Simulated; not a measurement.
BFH2O

```xyz
5

B    -0.0224   -0.0278    0.0198
O     0.0156   -0.1123    1.3788
H    -0.8873   -0.1726    1.7437
F     1.1459    0.0610   -0.6221
H    -1.0487   -0.0296   -0.6181
```

Computed with an electronic-structure code, RKS PBE-D4/6-31G*.

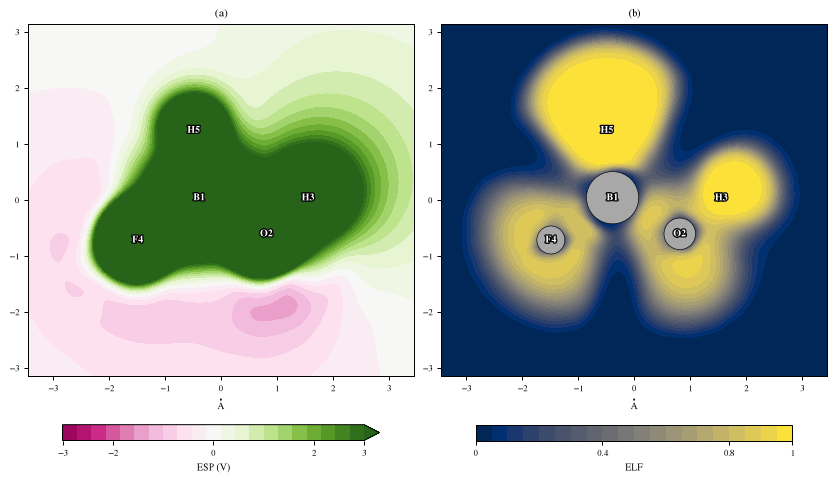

Figure 1. (a) electrostatic potential; (b) ELF on the molecular plane. Grey discs cover the atomic cores in the ELF map.

What do the fields say about this system?

Answer. The section cuts through B, O, H and F sites. B–F (1.34 Å): the ELF peaks at about 0.85 between the atoms, as expected for a shared but strongly polarised pair. B–O (1.36 Å): the ELF peaks at about 0.90 between the atoms, as expected for a polar covalent bond. O–H (0.98 Å): the ELF climbs to about 1 towards the hydrogen, as it does in any bond to H; a covalent bond by its length. B–H (1.21 Å): the ELF climbs to about 1 towards the hydrogen (an ordinary covalent bond to hydrogen). The ELF also peaks beside F4 and O2, away from the bonds: lone-pair regions. In this plane, outside the dense part of the molecule, the potential is most negative (−1.4 V) near O2.

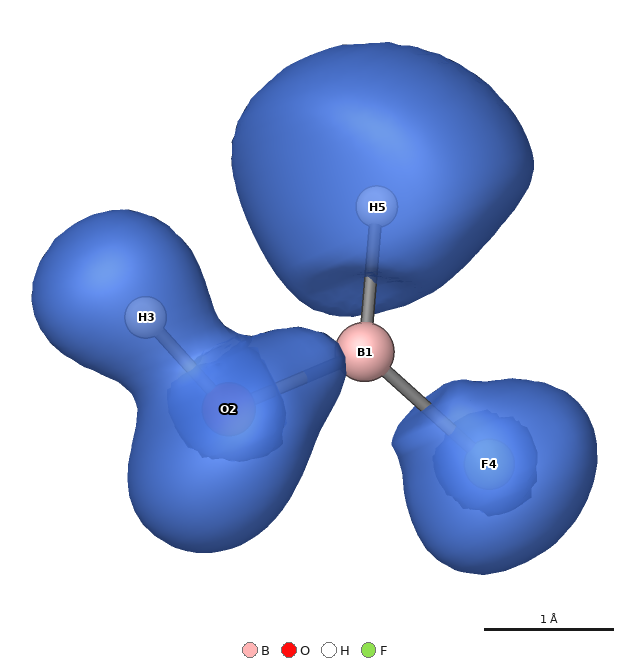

Figure 2. Isosurface of the electron localisation function at 0.75 (blue), seen at a tilt. Core shells and regions of very low density are left out.

What do the ELF domains correspond to?

Answer. The surface consists of one region around a hydrogen nucleus, one region on F in which the atom's valence shell and bonds are merged and one joined region spread over several atoms (H, O), in which their bonds and any lone pairs are merged.

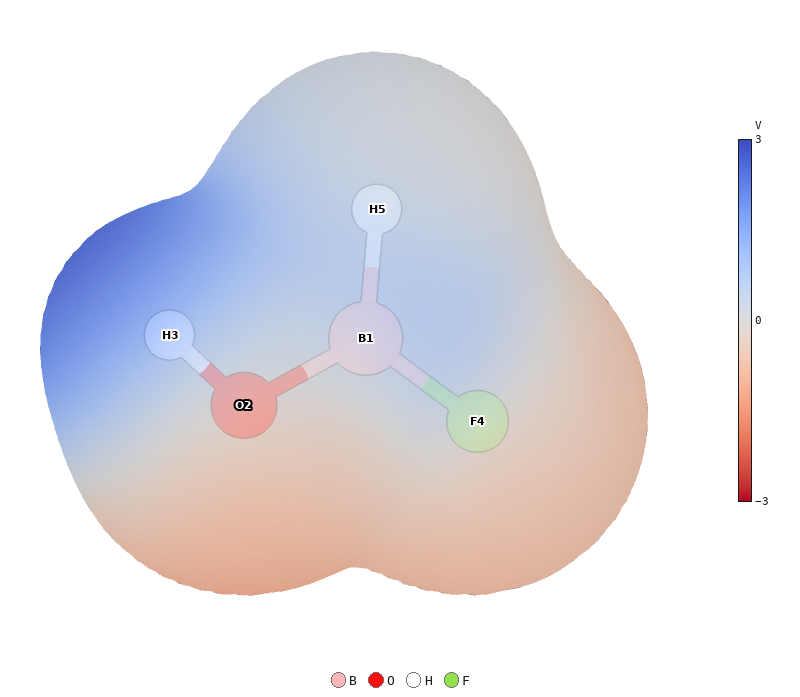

Figure 3. The electrostatic potential painted on the density surface at 0.001 e/bohr³, seen at a tilt; red is negative and blue positive.

Describe the electrostatic potential map.

Answer. The most negative region (about −1.1 V) lies over O2, the most positive (about +2.4 V) over H3. O2 is a likely acceptor of a hydrogen bond.

Time and hardware: the PBE-D4/6-31G* relaxation behind this (5 atoms in its input) took 3.2 s (wall time) on one thread of Intel Xeon 6975P-C (Granite Rapids), with a peak memory of 0.13 GiB. The command was `dft run input.yaml --threads 1 --pin off --max-ram 2048MiB --backend cpu --events-out ev --progress --plain --runs-dir out`. The host was shared, and the program was a development build.
